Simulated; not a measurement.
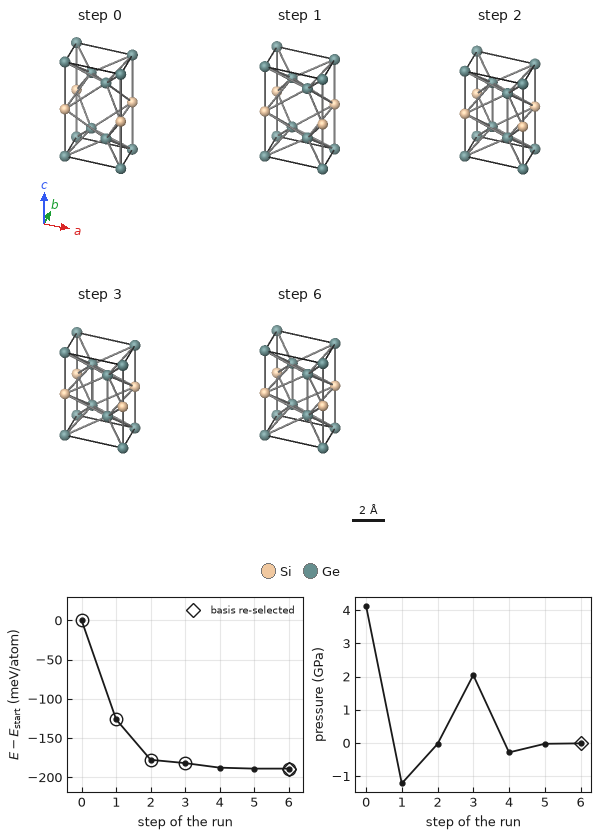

Frames of a relaxation of crystalline SiGe5 (a generated structure, set up in P6/mmm) (coarse preliminary run), marked on the history of the run. A ball-and-stick model of the cell of the calculation, seen from a free direction.

These are results of DFT PBE, scalar-relativistic, plane waves, PAW, not measurements. (plane-wave cutoff 420 eV; k-point mesh 6 × 6 × 4; occupations gaussian; smearing width 0.1 eV; no spin polarisation; cell and atoms relaxed; force threshold 0.04 eV/Å; at most 70 steps)

Describe the path.

After 5 accepted moves (6 points after the start) the energy has fallen by 189 meV per atom. Largest force component: 1.1 eV/Å at the start, 0.023 eV/Å at the end. The pressure goes from 4.14 to −0.01 GPa. The SCF was repeated once at an unchanged geometry on a basis and grid sized afresh for the cell, which shifted the energy by less than 0.05 meV per atom at most. The largest moves relative to the cell, 0.30 Å, are those of Ge atoms. Si stays in place. The drawn cell changes as follows: a = b 4.616 → 4.804 Å (+4.1 %), c 6.267 → 5.622 Å (−10.3 %); the volume changes by −2.9 %. Some distances before and after: Ge–Ge 3.710 → 2.732 Å, Ge–Ge 2.557 → 2.890 Å, Ge–Si 3.133 → 2.811 Å, Ge–Ge 2.956 → 3.127 Å. The space group stays P6/mmm (No. 191). Cost: 55 s on 1 thread of Arm Neoverse V1, on a shared host, peak memory 0.4 GiB. Energy changes below include the shifts from bases selected anew. From step 0 to 1: Ge atoms move most (0.13 Å), volume +1.7 %, energy −126 meV per atom. From step 1 to 2: Ge atoms move most (0.08 Å), volume −4.3 %, energy −51.4 meV per atom. From step 2 to 3: Ge atoms move most (0.07 Å), volume −2.9 %, energy −4.2 meV per atom. From step 3 to 6: Ge atoms move most (0.03 Å), volume +2.8 %, energy −7.0 meV per atom.

| step | E − E(0), meV/atom | largest force component, eV/Å | pressure, GPa | volume, Å³/atom | note |
| --- | --- | --- | --- | --- | --- |
| 0 | 0.00 | 1.0686 | 4.14 | 19.276 |  |
| 1 | -126.19 | 0.5239 | -1.22 | 19.595 |  |
| 2 | -177.63 | 0.3514 | -0.03 | 18.762 |  |
| 3 | -181.84 | 0.1474 | 2.05 | 18.223 |  |
| 4 | -187.65 | 0.1052 | -0.28 | 18.803 |  |
| 5 | -188.88 | 0.0228 | -0.02 | 18.725 |  |
| 6 | -188.86 | 0.0228 | -0.01 | 18.725 | same geometry, new basis |
